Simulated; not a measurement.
# Bands of 1T-PbCl₂ 6 layers along high-symmetry lines in an electric field

1T-PbCl₂ 6 layers, with a = 4.351 Å in the plane. Calculated with the PBE functional (a plane-wave cutoff of 420 eV and 18 × 18 × 1 k-points). The field stands at right angles to the layer. Each panel has its zero at its own valence-band top.

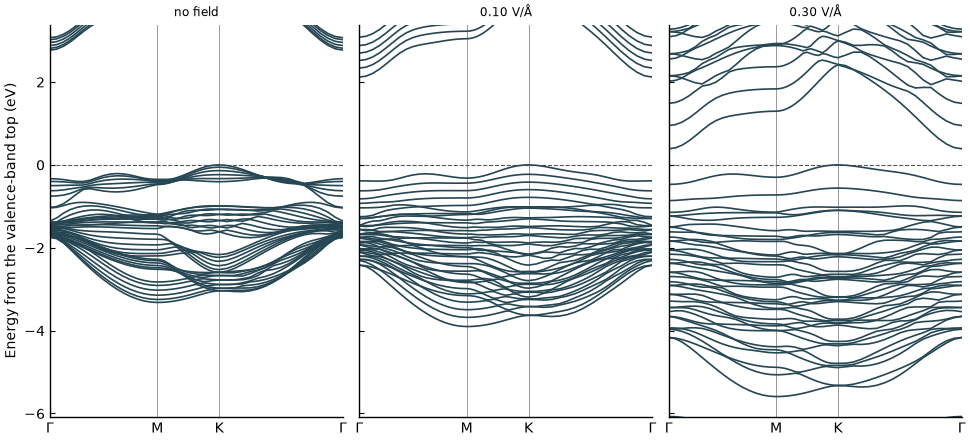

| field | gap on the path (eV) | smallest vertical gap (eV) | valence top | conduction bottom |
| --- | --- | --- | --- | --- |
| no field | 2.77 | 3.10 | K | Γ |
| 0.10 V/Å | 2.12 | 2.50 | K | Γ |
| 0.30 V/Å | 0.39 | 0.86 | K | Γ |

The gap on this path is largest with no field, 2.77 eV, and smallest with 0.30 V/Å, 0.39 eV. PBE as a rule gives too small a gap, so the measured one is probably larger. Spin–orbit coupling is left out.

Wall times of the underlying runs (PBE-D3(BJ), PbCl2, 18 atoms, k-mesh 18×18×1, cutoff 420 eV), all on 4 threads of Arm Neoverse V1, shared host:

| run | runs | wall time |
| --- | --- | --- |
| SCF, bands and DOS | 1 | 4.2 min |
| SCF and bands | 2 | 4.6 to 5.1 min each |
